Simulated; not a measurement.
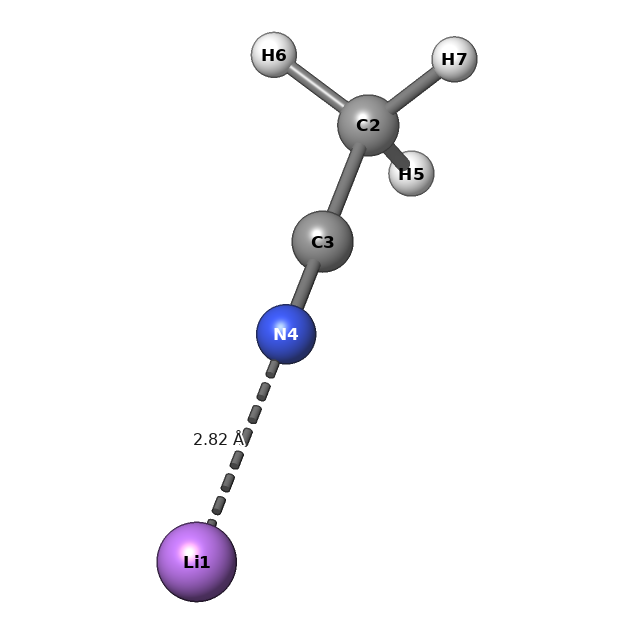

Two molecules or ions; the broken line marks their closest contact (measured against van der Waals radii). The species has charge +1 and is a spin singlet. Geometry: a pair of rigid molecules at a changed separation. Program: an electronic-structure code.

### Which two species are they?

Li and C2H3N (`CC#N.[Li+]`).

Give the counterpoise-corrected interaction energy (kcal/mol, monomers kept as in the pair) with RHF-CCSD(T) (frozen core)/def2-TZVPPD.

| level | interaction energy (kcal/mol) |
| --- | --- |
| RHF-CCSD(T) (frozen core)/def2-TZVPPD | −26.7 |

Cost: 3 timed runs behind this (CCSD(T)/def2-TZVPPD) needed 7.5 to 34 s of wall time each, on 2 threads of Arm Neoverse V2. The hosts were shared, and the program was a development build.
